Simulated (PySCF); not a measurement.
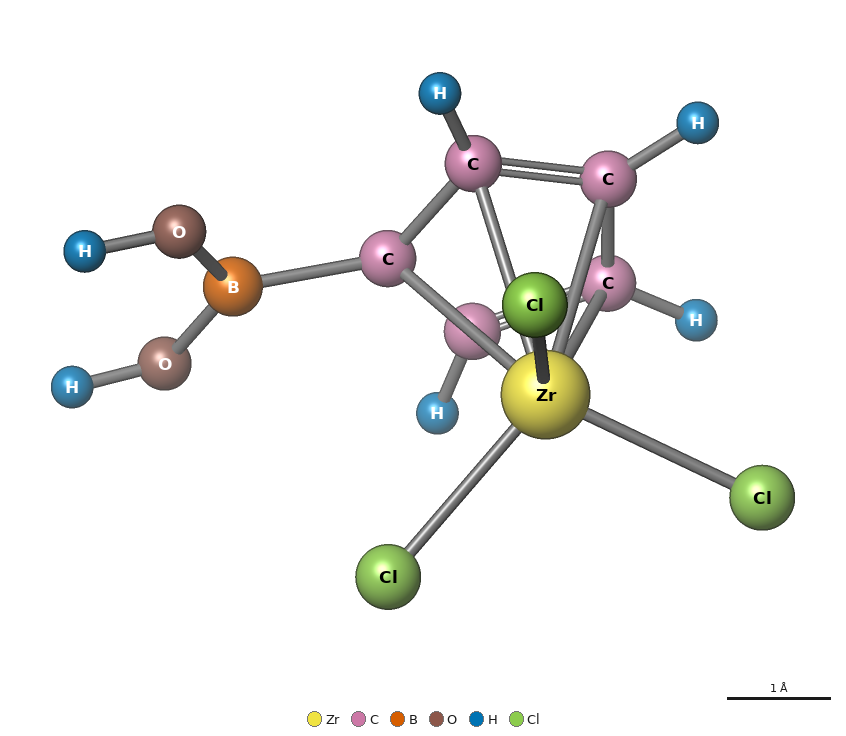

Distant atoms are faded towards the background colour. The species is neutral and a spin singlet. The geometry was computed by an optimisation with PBE0-D3(BJ)/def2-SVP. No frequency run is at hand to confirm it as a minimum. Masses are those of the most abundant isotopes; constants are for the rigid equilibrium geometry.

What kind of rotor is it, and what are its rotational constants in MHz?

An asymmetric top (C1): A = 698, B = 419, C = 409 MHz. Ray's parameter κ is −0.93, close to the prolate limit.

The PBE0-D3(BJ)/def2-SVP geometry optimisation behind this (18 atoms in its input) took 22 min of wall time on one thread of Arm Neoverse V1, with a peak memory of 1.4 GiB. The host was shared with other jobs.
